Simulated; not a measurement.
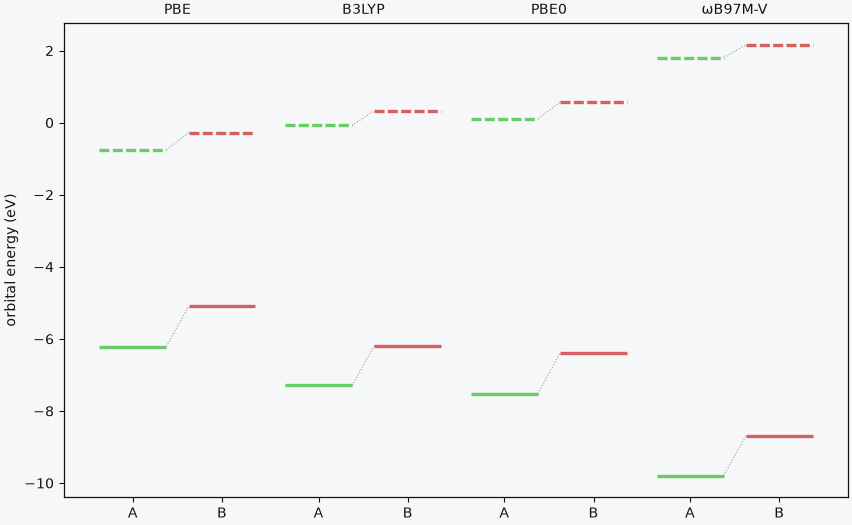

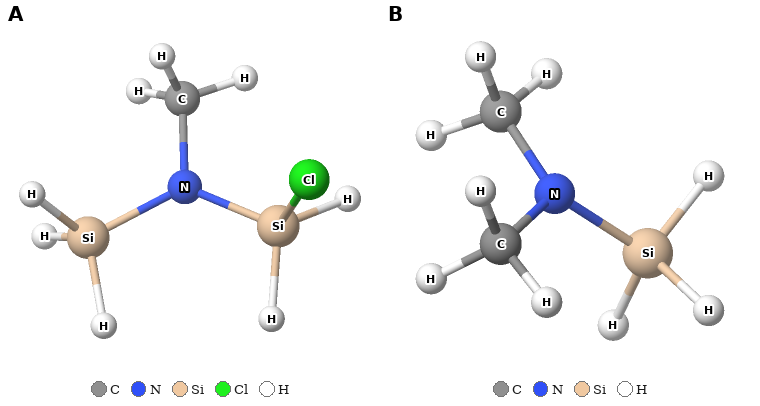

One change: A, CH₈ClNSi₂ (SMILES CN([SiH3])[SiH2]Cl), becomes B, C₂H₉NSi (SMILES CN(C)[SiH3]). SiH₂Cl (bound through Si) on N is replaced by CH₃. HOMO (solid) and LUMO (dashed) computed in def2-TZVPP at PBE0-D4/def2-TZVP geometries, both minima by their frequencies, gas phase. Empty levels above zero depend strongly on the basis.

What does the change do to HOMO and LUMO?

PBE: the HOMO rises by 1.12 eV, the LUMO rises by 0.48 eV, and the separation goes from 5.47 to 4.82 eV. B3LYP: the HOMO rises by 1.10 eV, the LUMO rises by 0.40 eV, and the separation goes from 7.22 to 6.52 eV. PBE0: the HOMO rises by 1.13 eV, the LUMO rises by 0.46 eV, and the separation goes from 7.62 to 6.96 eV. ωB97M-V: the HOMO rises by 1.10 eV, the LUMO rises by 0.35 eV, and the separation goes from 11.60 to 10.85 eV.

Do the functionals agree on the effect?

They agree on the direction for both levels; the HOMO shift lies between 1.10 and 1.13 eV and the LUMO shift between 0.35 and 0.48 eV, while the separations themselves differ by up to 6.1 eV between functionals.

Note: one conformer of each flexible molecule.
